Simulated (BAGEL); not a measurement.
# MgSiH3OF (SMILES [F][Mg][O][SiH3]) at 4 levels

Aim: a comparison of 4 runs (B3LYP/6-31G*, B3LYP/def2-SVPD, PBE0/def2-SVPD, RI-MP2/def2-SVPD) of MgSiH3OF. 

Program for the calculation: BAGEL 1.2.2.

39 further runs of the same task are left out: 6 that didn't finish, 33 set aside as unsound or not needed.

### Step 1. The structure to begin with

MgSiH3OF: 7 atoms, total charge 0, spin state singlet. SMILES: `[F][Mg][O][SiH3]`. The coordinates come from a PBE0-D4/def2-TZVP relaxation.

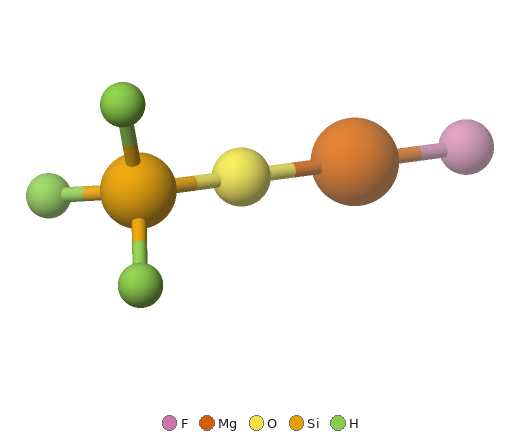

The structure, seen from a chosen angle (fluorine pink, magnesium orange, oxygen yellow, silicon amber, hydrogen green).

### Step 2. A single-point energy at B3LYP/6-31G(d) (density fitting with qzvpp-jkfit, spherical functions) (run 1)

Input file dft.json:

```json
{ "bagel": [

{
  "title": "molecule",
  "basis": "6-31gs.json",
  "df_basis": "qzvpp-jkfit",
  "angstrom": true,
  "geometry": [
    { "atom": "F", "xyz": [   -1.074600,   -3.535000,    1.335100 ] },
    { "atom": "Mg", "xyz": [   -0.592000,   -1.965500,    0.737800 ] },
    { "atom": "O", "xyz": [   -0.099800,   -0.364200,    0.128400 ] },
    { "atom": "Si", "xyz": [    0.345500,    1.086100,   -0.423500 ] },
    { "atom": "H", "xyz": [   -0.717300,    1.685500,   -1.282000 ] },
    { "atom": "H", "xyz": [    0.609400,    2.032200,    0.699300 ] },
    { "atom": "H", "xyz": [    1.590100,    0.992800,   -1.240700 ] }
  ]
},
{ "title": "ks", "xc_func": "b3lyp" },
{ "title": "print", "file": "orbitals.molden", "orbitals": true }

]}
```

The basis set 6-31G* is read from a file made from the Basis Set Exchange's data (not shown).

Launch:

```bash
$ BAGEL_NUM_THREADS=1 BAGEL dft.json > dft.out
```

Standard output:

```text
* using 1 threads per process

  ===============================================================
  ===============================================================

  *** Geometry ***

  { "atom" : "F", "xyz" : [     -2.030700,     -6.680182,      2.522973 ] },
  { "atom" : "Mg", "xyz" : [     -1.118718,     -3.714257,      1.394240 ] },
  { "atom" : "O", "xyz" : [     -0.188595,     -0.688238,      0.242641 ] },
  { "atom" : "Si", "xyz" : [      0.652900,      2.052432,     -0.800299 ] },
  { "atom" : "H", "xyz" : [     -1.355501,      3.185133,     -2.422629 ] },
  { "atom" : "H", "xyz" : [      1.151599,      3.840301,      1.321485 ] },
  { "atom" : "H", "xyz" : [      3.004854,      1.876120,     -2.344583 ] },

  Number of auxiliary basis functions:      448

  Since a DF basis is specified, we compute 2- and 3-index integrals:
    o Being stored without compression. Storage requirement is 0.018 GB

  Number of basis functions:       70
  Number of electrons      :       46

    * METHOD: MOLECULE                             0.22

  *** Kohn-Sham DFT ***

    * Removing 10719 points whose weight is below 1.00e-10
    * Grid points: 93623

  === Nuclear Repulsion ===
   175.3602708483

       - DIIS with orbital gradients will be used.

  === KS iteration (b3lyp / 6-31gs.json) ===
      0       -639.88314879          0.15583748           0.36
      1       -619.93829462          0.14264026           0.50
      2       -612.21429874          0.16066058           0.30
      3       -658.32060019          0.12692277           0.30
      4       -656.52587125          0.07967890           0.30
      5       -666.01419148          0.03594546           0.31
      6       -666.30081502          0.02858366           0.29
      7       -666.49287006          0.01541070           0.29
      8       -666.57780480          0.00411422           0.32
      9       -666.58452548          0.00041639           0.30
     10       -666.58463238          0.00002876           0.29
     11       -666.58463276          0.00000966           0.29
     12       -666.58463275          0.00001198           0.29
     13       -666.58463279          0.00000051           0.29
     14       -666.58463279          0.00000021           0.30
     15       -666.58463279          0.00000005           0.29
     16       -666.58463279          0.00000001           0.29
     17       -666.58463279          0.00000001           0.29
    * SCF iteration converged.

    * Permanent dipole moment:
           (    0.000393,     0.002428,    -0.001078) a.u.

    * METHOD: KS                                   6.05

    * METHOD: PRINT                                0.01

  ===============================================================
```

Wall time 6.9 s (1 thread of Intel Xeon Platinum 8488C (Sapphire Rapids), shared host); peak memory 0.34 GiB.

### Step 3. A single-point energy at B3LYP/def2-SVPD (density fitting with qzvpp-jkfit) (run 2)

Input file calc.json:

```json
{ "bagel" : [

{
  "title" : "molecule",
  "basis" : "def2-svpd.json",
  "df_basis" : "qzvpp-jkfit",
  "angstrom" : true,
  "geometry" : [
    { "atom" : "F", "xyz" : [      -1.074600,      -3.535000,       1.335100 ] },
    { "atom" : "Mg", "xyz" : [      -0.592000,      -1.965500,       0.737800 ] },
    { "atom" : "O", "xyz" : [      -0.099800,      -0.364200,       0.128400 ] },
    { "atom" : "Si", "xyz" : [       0.345500,       1.086100,      -0.423500 ] },
    { "atom" : "H", "xyz" : [      -0.717300,       1.685500,      -1.282000 ] },
    { "atom" : "H", "xyz" : [       0.609400,       2.032200,       0.699300 ] },
    { "atom" : "H", "xyz" : [       1.590100,       0.992800,      -1.240700 ] }
  ]
},

{
  "title" : "ks",
  "xc_func" : "b3lyp"
},

{
  "title" : "print",
  "file" : "orbitals.molden",
  "orbitals" : true
}

]}
```

The basis set def2-SVPD is read from a file made from the Basis Set Exchange's data (not shown).

Launch:

```bash
$ BAGEL_NUM_THREADS=1 BAGEL calc.json > calc.out
```

Standard output:

```text
* using 1 threads per process

  ===============================================================
  ===============================================================

  *** Geometry ***

  { "atom" : "F", "xyz" : [     -2.030700,     -6.680182,      2.522973 ] },
  { "atom" : "Mg", "xyz" : [     -1.118718,     -3.714257,      1.394240 ] },
  { "atom" : "O", "xyz" : [     -0.188595,     -0.688238,      0.242641 ] },
  { "atom" : "Si", "xyz" : [      0.652900,      2.052432,     -0.800299 ] },
  { "atom" : "H", "xyz" : [     -1.355501,      3.185133,     -2.422629 ] },
  { "atom" : "H", "xyz" : [      1.151599,      3.840301,      1.321485 ] },
  { "atom" : "H", "xyz" : [      3.004854,      1.876120,     -2.344583 ] },

  Number of auxiliary basis functions:      448

  Since a DF basis is specified, we compute 2- and 3-index integrals:
    o Being stored without compression. Storage requirement is 0.047 GB

  Number of basis functions:      115
  Number of electrons      :       46

    * METHOD: MOLECULE                             0.26

  *** Kohn-Sham DFT ***

    * Removing 10719 points whose weight is below 1.00e-10
    * Grid points: 93623

  === Nuclear Repulsion ===
   175.3602708483

       - DIIS with orbital gradients will be used.

  === KS iteration (b3lyp / def2-svpd.json) ===
      0       -642.72918827          0.09988197           0.78
      1       -617.94090455          0.12412036           0.74
      2       -635.31447744          0.10358528           0.66
      3       -642.59297898          0.09143694           0.48
      4       -647.04273443          0.12061741           0.49
      5       -665.66496501          0.02769868           0.47
      6       -666.17401810          0.01701817           0.49
      7       -666.30112868          0.01020583           0.48
      8       -666.35106770          0.00140363           0.47
      9       -666.35224068          0.00032858           0.49
     10       -666.35230486          0.00005135           0.48
     11       -666.35230643          0.00000875           0.49
     12       -666.35230648          0.00000158           0.48
     13       -666.35230648          0.00000149           0.48
     14       -666.35230648          0.00000016           0.47
     15       -666.35230648          0.00000007           0.47
     16       -666.35230648          0.00000001           0.47
     17       -666.35230648          0.00000000           0.50
    * SCF iteration converged.

    * Permanent dipole moment:
           (   -0.025368,    -0.081266,     0.030791) a.u.

    * METHOD: KS                                  10.00

    * METHOD: PRINT                                0.02

  ===============================================================
```

Wall time 11 s (1 thread of Intel Xeon Platinum 8488C (Sapphire Rapids), shared host); peak memory 0.49 GiB.

Run 3 isn't shown in full; the table further down has it.

### Step 4. The energy at RI-MP2/def2-SVPD (density fitting with qzvpp-jkfit) (run 4)

Input file mp2.json:

```json
{ "bagel" : [

{
  "title" : "molecule",
  "basis" : "def2-svpd.json",
  "df_basis" : "qzvpp-jkfit",
  "angstrom" : "true",
  "geometry" : [
    { "atom" : "F", "xyz" : [      -1.074600,      -3.535000,       1.335100 ] },
    { "atom" : "Mg", "xyz" : [      -0.592000,      -1.965500,       0.737800 ] },
    { "atom" : "O", "xyz" : [      -0.099800,      -0.364200,       0.128400 ] },
    { "atom" : "Si", "xyz" : [       0.345500,       1.086100,      -0.423500 ] },
    { "atom" : "H", "xyz" : [      -0.717300,       1.685500,      -1.282000 ] },
    { "atom" : "H", "xyz" : [       0.609400,       2.032200,       0.699300 ] },
    { "atom" : "H", "xyz" : [       1.590100,       0.992800,      -1.240700 ] }
  ]
},

{
  "title" : "hf"
},

{
  "title" : "mp2",
  "ncore" : 8
}

]}
```

The basis set def2-SVPD is read from a file made from the Basis Set Exchange's data (not shown).

Launch:

```bash
$ BAGEL_NUM_THREADS=1 BAGEL mp2.json > mp2.out
```

Standard output:

```text
* using 1 threads per process

  ===============================================================
  ===============================================================

  *** Geometry ***

  { "atom" : "F", "xyz" : [     -2.030700,     -6.680182,      2.522973 ] },
  { "atom" : "Mg", "xyz" : [     -1.118718,     -3.714257,      1.394240 ] },
  { "atom" : "O", "xyz" : [     -0.188595,     -0.688238,      0.242641 ] },
  { "atom" : "Si", "xyz" : [      0.652900,      2.052432,     -0.800299 ] },
  { "atom" : "H", "xyz" : [     -1.355501,      3.185133,     -2.422629 ] },
  { "atom" : "H", "xyz" : [      1.151599,      3.840301,      1.321485 ] },
  { "atom" : "H", "xyz" : [      3.004854,      1.876120,     -2.344583 ] },

  Number of auxiliary basis functions:      448

  Since a DF basis is specified, we compute 2- and 3-index integrals:
    o Being stored without compression. Storage requirement is 0.047 GB

  Number of basis functions:      115
  Number of electrons      :       46

    * METHOD: MOLECULE                             0.26

  *** RHF ***

  === Nuclear Repulsion ===
   175.3602708483

      * DIIS with orbital gradients will be used.

  === RHF iteration (def2-svpd.json) ===
      0       -664.03541176          0.02336926           0.11
      1       -664.21420129          0.02084182           0.10
      2       -664.45943612          0.00132226           0.10
      3       -664.46100569          0.00034530           0.10
      4       -664.46109341          0.00014473           0.15
      5       -664.46110905          0.00002177           0.10
      6       -664.46110986          0.00000515           0.10
      7       -664.46110990          0.00000122           0.12
      8       -664.46110991          0.00000029           0.13
      9       -664.46110991          0.00000008           0.12
     10       -664.46110991          0.00000004           0.12
     11       -664.46110991          0.00000001           0.11
     12       -664.46110991          0.00000000           0.10
    * SCF iteration converged.

    * Permanent dipole moment:
           (   -0.035263,    -0.113388,     0.042986) a.u.

    * METHOD: HF                                   1.70

  *** RHF ***

  === Nuclear Repulsion ===
   175.3602708483

      * DIIS with orbital gradients will be used.

  === RHF iteration (def2-svpd.json) ===
      0       -664.46110991          0.00000000           0.09
    * SCF iteration converged.

    * Permanent dipole moment:
           (   -0.035263,    -0.113388,     0.042986) a.u.

  === DF-MP2 calculation ===

    * freezing 8 orbitals
    * 3-index integral transformation done
    * assembly done

      MP2 correlation energy:   -0.5432407556      0.08

      MP2 total energy:       -665.0043506612

    * METHOD: MP2                                  0.32

  ===============================================================
```

Wall time 3 s (1 thread of Intel Xeon Platinum 8488C (Sapphire Rapids), shared host); peak memory 0.14 GiB.

### Step 5. Overview of the runs

| run | level | frozen core orbitals | energy (Eh) | dipole moment (D) | HOMO energy (eV) | LUMO energy (eV) | wall time |
| --- | --- | --- | --- | --- | --- | --- | --- |
| 1 | B3LYP/6-31G* (density fitting with qzvpp-jkfit, spherical functions) | – | -666.584633 | 0.01 | -7.82 | -1.83 | 6.9 s |
| 2 | B3LYP/def2-SVPD (density fitting with qzvpp-jkfit) | – | -666.352306 | 0.23 | -8.06 | -1.97 | 11 s |
| 3 | PBE0/def2-SVPD (density fitting with qzvpp-jkfit) | – | -665.897259 | 0.21 | -8.26 | -1.63 | 10 s |
| 4 | RI-MP2/def2-SVPD (density fitting with qzvpp-jkfit) | 8 | -665.004351 | – | – | – | 3 s |

### Step 6. What came out

| quantity | value |
| --- | --- |
| run 4: total energy | -665.00435 Eh |
| run 4: correlation energy (8 core orbitals frozen) | -543.2 mEh |

What this shows: Over runs 1, 2, 3 the dipole moment (its size) runs from 0.01 D (B3LYP/6-31G*) to 0.23 D (B3LYP/def2-SVPD). The two dipoles point in opposite directions. Over runs 1, 2, 3 the HOMO–LUMO gap runs from 5.98 eV (B3LYP/6-31G*) to 6.62 eV (PBE0/def2-SVPD). The two ends differ in method and basis. Totals of different functionals can't be ranked against each other. All runs together took 31 s, the longest 11 s.
